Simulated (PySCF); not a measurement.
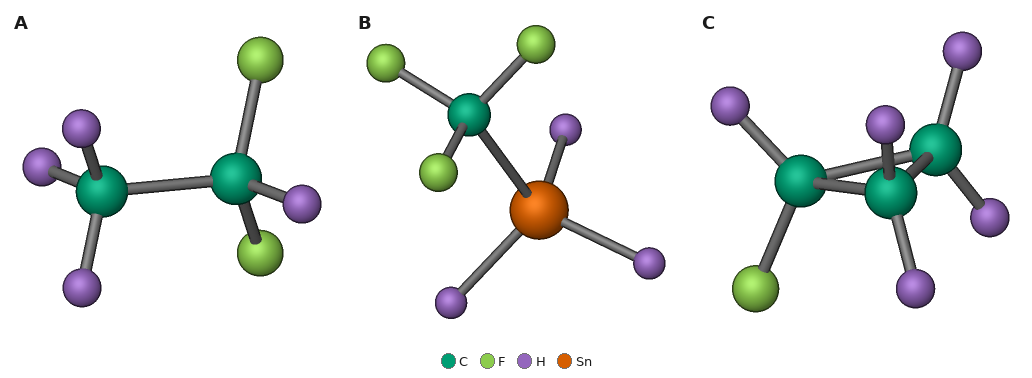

Simulated data, not a measurement (program: PySCF).

```xyz
8
charge 0, multiplicity 1
C    -0.7569   -0.1980    0.0173
C     0.6969    0.1711    0.0548
F     1.4116   -0.6634   -0.7363
F     0.8715    1.4288   -0.4164
H    -1.1146   -0.1529   -1.0212
H    -0.9011   -1.2165    0.4025
H    -1.3410    0.5025    0.6293
H     1.1329    0.1273    1.0696
```

**Which picture belongs to the input above?**

A. The file holds C2H4F2, `CC(F)F`.

Time and hardware: 3 timed runs behind this (inputs of 8 to 9 atoms) took 2.9 to 20 s of wall time each, on one thread (processor not recorded).
